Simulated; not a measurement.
## Single-point calculation of NaTl$_{2}$H$_{3}$

System: NaTl$_{2}$H$_{3}$ (6 atoms in the cell).
Method: DFT, r2SCAN+rVV10, plane waves, PAW, no spin polarisation.

The structure was built on a prototype by a generator; it need not be a known phase. The geometry comes from this level: r2scan-rvv10. Figures and captions count atoms from 1; the log counts them from 0 in places.

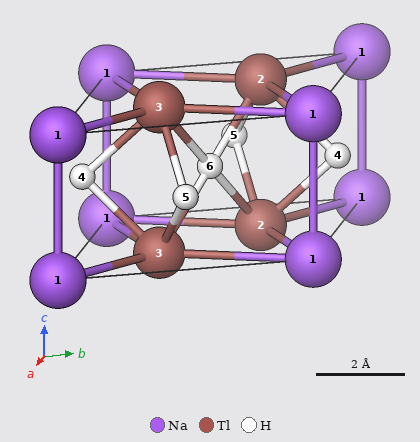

The structure as given in the input (ball-and-stick view of the cell of the calculation, seen slightly off an axis; atoms are numbered from 1 in the order of the input). An atom can appear more than once, as a periodic image.

## Input
```yaml
crystal:
  lattice:
    - [6.1766638926, 2.9e-09, 0.0]
    - [-3.0883319488, 5.3491478402, 0.0]
    - [0.0, 0.0, 3.4091825333]
  atoms:
    - { symbol: Na, position: [0.0, 0.0, 0.0] }
    - { symbol: Tl, position: [0.3333333333, 0.6666666667, 0.0] }
    - { symbol: Tl, position: [0.6666666667, 0.3333333333, 0.0] }
    - { symbol: H, position: [0.5, 0.0, 0.5] }
    - { symbol: H, position: [0.0, 0.5, 0.5] }
    - { symbol: H, position: [0.5, 0.5, 0.5] }
kpoints:
  mp_grid: { grid: [6, 6, 8] }
  band_path:
    path:
      - [0.0, 0.0, 0.0]
      - [0.5, 0.0, 0.0]
      - [0.3333333333, 0.3333333333, 0.0]
      - [0.0, 0.0, 0.5]
      - [0.5, 0.0, 0.5]
      - [0.3333333333, 0.3333333333, 0.5]
    npoints: 1
hamiltonian:
  xc: r2scan
  dispersion: rvv10
scf:
  occupations: { method: fermi_dirac, width: 0.03 }
  n_extra_bands: 5
output:
  forces: true
  stress: true
  eigenvalues: true
  write_density: true
  write_potential: true
  elf: true
  volumetric_format: npy
```

Hardware: 2 threads of AMD EPYC (Zen 3), 189 GiB of memory available, shared host.

Run as:
```bash
dft run input.yaml --threads 2 --pin off --max-ram 2211MiB --backend cpu --events-out ev --progress --plain --runs-dir out
```

## What the program printed
```
scf.n_extra_bands = 5 over 19 filled bands (N_el = 38.0): the run solves 24 bands
Engine: dft, x86_64-unknown-linux-gnu
Pseudopotentials: kind: paw
Pseudopotential: Na, paw, valence charge 9, recommended cutoff 500 eV (meta_gga), Na.paw
Pseudopotential: Tl, paw, valence charge 13, recommended cutoff 500 eV (meta_gga), Tl.paw
Pseudopotential: H, paw, valence charge 1, recommended cutoff 500 eV (meta_gga), H.paw
Functional definition: r2SCAN+rVV10
  parameter k0 = 0.174
  parameter k1 = 0.065
  parameter a1 = 4.9479
  exchange = r2scan_x(k0 = k0, k1 = k1, a1 = a1)
  correlation = r2scan_c + rvv10(11.95, 0.0093)
Crystal: 6 atoms, lattice volume = 112.639 Å³
Basis set: ecut = 500 eV, 2833 PW (Γ), exchange–correlation on 216×216×120 points (64 copies of the dense FFT grid, shifted against one another)
Bands: 24, of which v1, the nominal top of the filled ones, is band 19 counted from 1 (18 counted from 0)
Symmetry: 24 space group operations
Space group: P6/mmm (ITA 191), of the structure as read, at distance tolerance 4.8e-5 Å
k-points: 35 of 288
Non-local potential: Na, projectors of the file, l = 0: 3, l = 1: 2, l = 2: 1
Non-local potential: Tl, projectors of the file, l = 0: 2, l = 1: 2, l = 2: 2, l = 3: 1
Non-local potential: H, projectors of the file, l = 0: 2, l = 1: 1
PAW form: soft (Blöchl's): semilocal exchange-correlation on the pseudo side does not see the compensation charge
rVV10 density: all electrons in the spheres
PAW frozen core: Na, regenerated for the run's functional (the file was generated under x = pbe(κ = 0.804, μ = 0.2195149727645171), c = pbe(β = 0.06672455060314922))
PAW frozen core: Tl, regenerated for the run's functional (the file was generated under x = pbe(κ = 0.804, μ = 0.2195149727645171), c = pbe(β = 0.06672455060314922))
PAW one-centre angular grid: Na, 302 points (default); XC on 339 of its mesh's 2595 points in the sphere
PAW one-centre angular grid: Tl, 590 points (default); XC on 160 Gauss nodes
PAW one-centre angular grid: H, 302 points (default); XC on 160 Gauss nodes
Initial density: superposition of atomic densities (neutral atoms: chi_scale 0, normalization atom), corrected by the library's trained network
Initial wavefunctions: pseudopotential atomic-orbital guess
Functional: x = r2scan, c = r2scan + rvv10(b = 11.95, C = 0.0093); τ floored in thin density (d = 2e-4 eV/Å³)
SCF iter   1: F=—  HF=-24443.828097 eV  |F-HF|=—  |Δ(HF+E_count)|=         —  Δρ=7.31e-3  dr2=5.49e-2  dr2_τ=1.24e-2  ethr=1.77e-3  ⟨swp⟩=6.0  Hψ=3664  notcnv=0
preconditioner: auto → Resta (q_TF=auto, 2.276 Å⁻¹)  ε∞=3.5  [insulator: Δε(μ)=0.139 eV  Ē_g=12.239 eV  σ=0.030 eV  W_gap=0.77  n_scr=26 (ndim 8)  ℏωp=19.2 eV  f_vac=0.000  D(μ)=0.51/eV (n_scr^D=0)  ε∞_Penn≈3.5]
SCF iter   2: F=—  HF=-24443.825798 eV  |F-HF|=—  |Δ(HF+E_count)|=   2.30e-3  Δρ=2.32e-3  dr2=7.28e-3  dr2_τ=1.10e-3  ethr=1.44e-4  ⟨swp⟩=2.0  Hψ=1792  notcnv=0  defer=8
SCF iter   3: F=—  HF=-24443.826117 eV  |F-HF|=—  |Δ(HF+E_count)|=   3.19e-4  Δρ=6.46e-4  dr2=6.59e-4  dr2_τ=2.86e-5  ethr=1.92e-5  ⟨swp⟩=2.0  Hψ=1523  notcnv=0  defer=8
SCF iter   4: F=—  HF=-24443.826586 eV  |F-HF|=—  |Δ(HF+E_count)|=   4.69e-4  Δρ=1.94e-4  dr2=6.78e-5  dr2_τ=1.95e-6  ethr=1.73e-6  ⟨swp⟩=2.0  Hψ=1015  notcnv=0  defer=8
SCF iter   5: F=—  HF=-24443.826646 eV  |F-HF|=—  |Δ(HF+E_count)|=   5.99e-5  Δρ=3.91e-5  dr2=4.44e-6  dr2_τ=3.86e-8  ethr=1.79e-7  ⟨swp⟩=2.0  Hψ=1451  notcnv=0  defer=8
SCF iter   6: F=—  HF=-24443.826649 eV  |F-HF|=—  |Δ(HF+E_count)|=   3.07e-6  Δρ=1.30e-5  dr2=3.40e-7  dr2_τ=5.41e-9  ethr=1.17e-8  ⟨swp⟩=2.0  Hψ=1479  notcnv=0  defer=8
SCF iter   7: F=-24443.826649 eV  HF=-24443.826649 eV  |F-HF|=1.42e-8  |Δ(HF+E_count)|=   1.25e-7  Δρ=6.08e-6  dr2=3.73e-8  dr2_τ=3.42e-9  ethr=2.63e-10  ⟨swp⟩=9.5  Hψ=5865  notcnv=0
SCF 1 converged in 7 iterations: F = -24443.826649 eV  dr2 = 3.73e-8
  greatest PAW one-centre occupation: 1.000 electrons in one spin orbital (limit 2), on the Na atom at site 0 (counted from 0), in its partial waves of l = 0
```

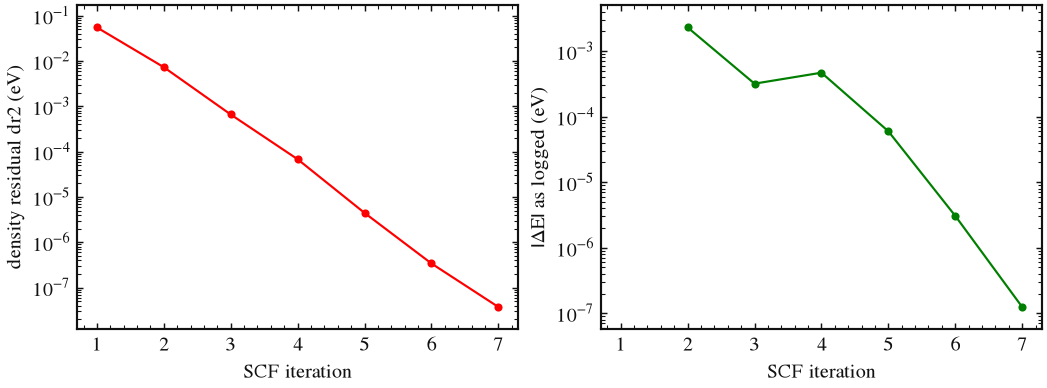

Convergence of the self-consistent field: density residual dr2 and size of the energy change against the SCF iteration. The residual falls at every step.

```
NSCF: frozen V_eff on 6 k-points
SCF converged after 7 iterations
Free energy (F): -24443.826649 eV
Harris-Foulkes:  -24443.826649 eV  (|F-HF|=1.42e-8)
Internal energy: -24443.825171 eV  (E = F + TS)
E sigma→0 (E₀):  -24443.825910 eV
Entropy (-TS):   -0.001478 eV (-0.246 meV/atom)
Fermi energy:    5.913315 eV
--- Per-component energies (eV) ---
  E_band       = -332.615165
  E_kinetic    = 825.869698
  E_local      = -3549.152743  (includes V_loc(G=0)·N_el)
  E_nonlocal   = 754.687298
  E_hartree    = 1310.167443
  E_xc         = -492.545136
  E_vxc        = -403.686443  (∫ρ·V_xc dr)
  E_paw        = -20651.133779  (= ΣΔE_a)
  E_vpaw       = -611.559397  (= ΣTr[D̂ρ^β])
  E_aug_tail   = -0.000613  (compensation charges beyond the density's cutoff)
  E_vtau       = 30.892277  (kinetic-family band-sum trace: ∫τ·v_τ [+ j·A + Jᵃ·Aᵃ] dr)
  E_ewald      = -2643.770591
  E_core_change = 2.053255  (= ΣΔE_core)
  E_smearing   = -0.001478  (= −TS)
  E_closure    = -0.000000  (closes the sum)
  Σ components = -24443.826649   (vs F -24443.826649, Δ=0.00e0)
--- Forces (eV/Å), atoms counted from 1 ---
  atom   1  Na     0.00000000     0.00000000     0.00000000
  atom   2  Tl     0.00000000     0.00000000     0.00000000
  atom   3  Tl    -0.00000000    -0.00000000     0.00000000
  atom   4  H      0.00000000     0.00000000     0.00000000
  atom   5  H     -0.00000000     0.00000000     0.00000000
  atom   6  H      0.00000000    -0.00000000     0.00000000
  max |Σ_I F_I| component: 2.31e-17 eV/Å
--- Stress (GPa, compression-positive) ---
       -0.023809       0.000000       0.000000
       -0.000000      -0.023809       0.000000
        0.000000       0.000000       0.017582
  P = ⅓ Tr σ = -0.0100 GPa (-0.100 kbar)
--- Band table (eV; the first three rows and the last of 35) ---
  k-point 0: bands = ["-50.6025", "-21.0053", "-21.0037", "-21.0037", "-6.3483", "-6.2129", "-6.1624", "-6.1624", "-6.0214", "-6.0214", "-5.9080", "-5.9080", "-5.8147", "-5.8147", "-3.8264", "0.3051", "1.5398", "1.5398", "6.4731", "6.4731", "6.7849", "8.6380", "11.6238", "11.9141"]
  k-point 1: bands = ["-50.6022", "-21.0114", "-21.0031", "-21.0031", "-6.2730", "-6.1591", "-6.1591", "-6.1291", "-6.0166", "-6.0166", "-5.9608", "-5.9608", "-5.8467", "-5.8467", "-3.6088", "0.4926", "1.7917", "1.7917", "6.6923", "6.6923", "6.8060", "7.1806", "11.1755", "11.1755"]
  k-point 2: bands = ["-50.6015", "-21.0261", "-21.0016", "-21.0016", "-6.1691", "-6.1691", "-6.1027", "-6.0640", "-6.0640", "-6.0053", "-6.0053", "-5.9263", "-5.9223", "-5.9223", "-2.9277", "1.0660", "2.4936", "2.4936", "4.4397", "7.3318", "7.3318", "7.6288", "9.5306", "9.5306"]
  k-point 34: bands = ["-50.6006", "-21.0469", "-20.9995", "-20.9995", "-6.3120", "-6.2002", "-6.1694", "-6.1694", "-6.0756", "-6.0756", "-6.0076", "-5.8661", "-5.7202", "-5.7202", "0.7896", "0.7896", "1.5331", "1.5331", "3.9943", "5.4788", "8.2594", "8.9674", "8.9674", "10.2668"]
```

## File bands.tsv
```
# k_distance	band_0	band_1	band_2	band_3	band_4	band_5	band_6	band_7	band_8	band_9	band_10	band_11	band_12	band_13	band_14	band_15	band_16	band_17	band_18	band_19	band_20	band_21	band_22	band_23
# fermi_ev = 5.913315
# lock_threshold_ev = 1e-6
# [0, 0, 0] at k_distance = 0.000000
# [0.5, 0, 0] at k_distance = 0.587307
# [0.3333333333, 0.3333333333, 0] at k_distance = 0.926389
# [0, 0, 0.5] at k_distance = 2.070542
# [0.5, 0, 0.5] at k_distance = 2.657849
# [0.3333333333, 0.3333333333, 0.5] at k_distance = 2.996931
# levels_relative_to = fermi_ev
# free_energy_ev = -24443.826649
# largest_residual_norms_ev = 8.315e-4 9.564e-4 9.344e-4 9.248e-4 3.479e-4 6.108e-4 3.411e-4 3.627e-4 4.155e-4 4.660e-4 4.520e-4 4.655e-4 4.956e-4 4.946e-4 6.718e-4 7.950e-4 8.408e-4 1.520e-3 1.490e-3 1.640e-3 1.400e-3 1.649e-3 1.660e-3 1.216e-3
0.000000	-56.515814	-26.918612	-26.917024	-26.917024	-12.261622	-12.126247	-12.075749	-12.075749	-11.934708	-11.934708	-11.821339	-11.821339	-11.728052	-11.728052	-9.739670	-5.608207	-4.373547	-4.373547	0.559822	0.559822	0.871600	2.724668	5.710458	6.000782
0.587307	-56.515821	-26.918613	-26.917113	-26.917025	-12.221347	-12.192024	-12.150250	-12.103192	-11.912274	-11.843162	-11.828225	-11.797702	-11.752898	-11.721174	-8.877759	-7.909839	-4.637606	-2.410576	0.496479	0.647259	2.789730	3.155407	4.821663	5.604701
0.926389	-56.515820	-26.918612	-26.917074	-26.917074	-12.203064	-12.203064	-12.191293	-12.013204	-12.013204	-11.831686	-11.799109	-11.775327	-11.775327	-11.717807	-8.416724	-8.416724	-4.948120	-0.781335	-0.781335	0.122182	3.389523	3.389523	4.800665	6.092804
2.070542	-56.513899	-26.960178	-26.912791	-26.912791	-12.201797	-12.201797	-12.004402	-12.004402	-11.942485	-11.942485	-11.899481	-11.899481	-11.801347	-11.553966	-6.220812	-5.724941	-3.291660	-1.791269	-1.791269	0.506070	0.999542	0.999542	3.337221	3.337221
2.657849	-56.513900	-26.960171	-26.912853	-26.912786	-12.217070	-12.140119	-12.075408	-12.068012	-12.024210	-11.927835	-11.913018	-11.818909	-11.656876	-11.608476	-5.510695	-4.867097	-4.699175	-3.830510	-1.842243	0.273656	1.027096	2.077450	3.668707	4.950212
2.996931	-56.513898	-26.960170	-26.912823	-26.912823	-12.225342	-12.113504	-12.082740	-12.082740	-11.988904	-11.988904	-11.920936	-11.779420	-11.633560	-11.633560	-5.123710	-5.123710	-4.380206	-4.380206	-1.919028	-0.434551	2.346107	3.054102	3.054102	4.353466
```

## File rho_z.tsv
```
# z_ang	rho[e/angstrom^3]
# format = dft-planar-average/11
# lattice	6.176663893	0.000000003	0.000000000
# lattice	-3.088331949	5.349147840	0.000000000
# lattice	0.000000000	0.000000000	3.409182533
# sites	6
# site	11	0.000000000	0.000000000	0.000000000
# site	81	-0.000000002	3.566098561	0.000000000
# site	81	3.088331945	1.783049282	0.000000000
# site	1	3.088331946	0.000000001	1.704591267
# site	1	-1.544165974	2.674573920	1.704591267
# site	1	1.544165972	2.674573922	1.704591267
0.000000	9.777801e-1
0.113639	9.318308e-1
0.227279	8.084145e-1
0.340918	6.441540e-1
0.454558	4.810581e-1
0.568197	3.485683e-1
0.681837	2.544550e-1
0.795476	1.910165e-1
0.909115	1.491632e-1
1.022755	1.236065e-1
1.136394	1.105063e-1
1.250034	1.069039e-1
1.363673	1.103202e-1
1.477312	1.183205e-1
1.590952	1.273995e-1
1.704591	1.316127e-1
1.818231	1.273995e-1
1.931870	1.183205e-1
2.045510	1.103202e-1
2.159149	1.069039e-1
2.272788	1.105063e-1
2.386428	1.236065e-1
2.500067	1.491632e-1
2.613707	1.910165e-1
2.727346	2.544550e-1
2.840985	3.485683e-1
2.954625	4.810581e-1
3.068264	6.441540e-1
3.181904	8.084145e-1
3.295543	9.318308e-1
```

## File v_z.tsv
```
# z_ang	v_es[eV]	v_tot[eV]
# format = dft-planar-average/11
# xc	r2scan
# density_cutoff_ev	2500
# datasets	Na=:simpson_from_first_knot:soft:shift=0	Tl=:simpson_from_first_knot:soft:shift=0	H=:simpson_from_first_knot:soft
# lattice	6.176663893	0.000000003	0.000000000
# lattice	-3.088331949	5.349147840	0.000000000
# lattice	0.000000000	0.000000000	3.409182533
# sites	6
# site	11	0.000000000	0.000000000	0.000000000
# site	81	-0.000000002	3.566098561	0.000000000
# site	81	3.088331945	1.783049282	0.000000000
# site	1	3.088331946	0.000000001	1.704591267
# site	1	-1.544165974	2.674573920	1.704591267
# site	1	1.544165972	2.674573922	1.704591267
0.000000	-4.320824e0	-1.590438e1
0.113639	-4.089306e0	-1.559566e1
0.227279	-3.410647e0	-1.467584e1
0.340918	-2.327661e0	-1.317695e1
0.454558	-9.255439e-1	-1.118822e1
0.568197	6.862677e-1	-8.889809e0
0.681837	2.375570e0	-6.527162e0
0.795476	3.990311e0	-4.335636e0
0.909115	5.339129e0	-2.574850e0
1.022755	6.291901e0	-1.357067e0
1.136394	6.872714e0	-6.282302e-1
1.250034	7.196778e0	-2.570782e-1
1.363673	7.139780e0	-3.182979e-1
1.477312	6.764017e0	-7.700148e-1
1.590952	6.366169e0	-1.226391e0
1.704591	6.170921e0	-1.415914e0
1.818231	6.366169e0	-1.226391e0
1.931870	6.764017e0	-7.700148e-1
2.045510	7.139780e0	-3.182979e-1
2.159149	7.196778e0	-2.570782e-1
2.272788	6.872714e0	-6.282302e-1
2.386428	6.291901e0	-1.357067e0
2.500067	5.339129e0	-2.574850e0
2.613707	3.990311e0	-4.335636e0
2.727346	2.375570e0	-6.527162e0
2.840985	6.862677e-1	-8.889809e0
2.954625	-9.255439e-1	-1.118822e1
3.068264	-2.327661e0	-1.317695e1
3.181904	-3.410647e0	-1.467584e1
3.295543	-4.089306e0	-1.559566e1
```

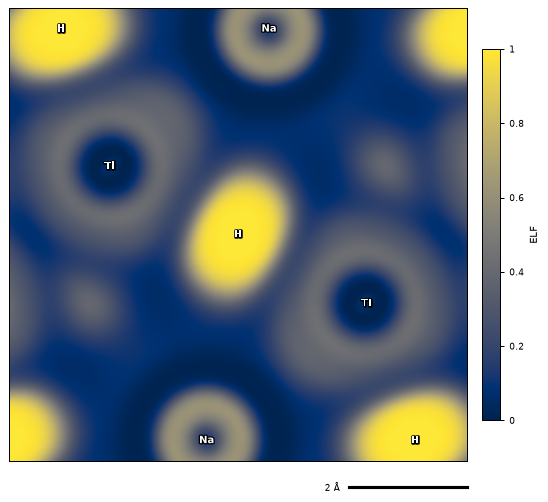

ELF on the (111) plane of the conventional cell. Na–Tl (3.57 Å): the ELF is about 0.20 at the midpoint. The strong features right at Na lie inside the PAW spheres (semicore, d or f shells) and say nothing about bonding. The fields are those of the smooth PAW valence density.

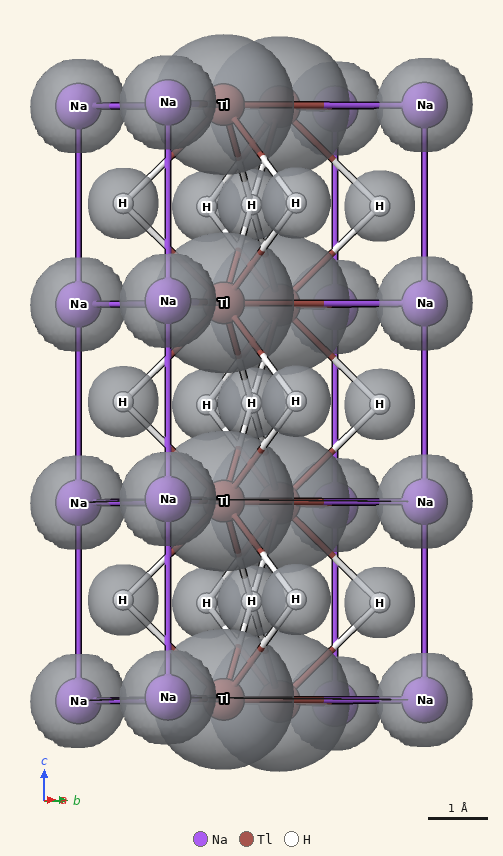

Isosurface of the valence pseudo-density at 0.3 e/Å³ (grey), seen at an oblique angle. Sticks mark near contacts. The outline is the cell set on symmetry axes. At this value the density breaks into separate islands; it holds about 80 % of the electrons treated as valence (semicore included). It is pinched off along the Tl–H (2.47 Å), Na–Na (3.41 Å) and Na–Tl (3.57 Å) contacts. On the grid the lowest density along these lines, outside the cores, is 0.19 e/Å³ (Tl–H, 2.47 Å), 0.02 e/Å³ (Na–Na, 3.41 Å) and 0.03 e/Å³ (Na–Tl, 3.57 Å).

## Results in brief

```csv
quantity,value
outcome,converged
space group (tolerance 0.01 Å),P6/mmm (191)
electrons treated,38
free energy,−24443.8266 eV
Fermi energy,5.913 eV
band gap,none (metallic)
pressure,−0.01 GPa
largest force (length of the vector),under 0.001 eV/Å
wall time,36 s (CPU time 55 s)
peak memory,0.85 GiB
```

## Notes

Spin–orbit coupling is left out, which matters for Tl.
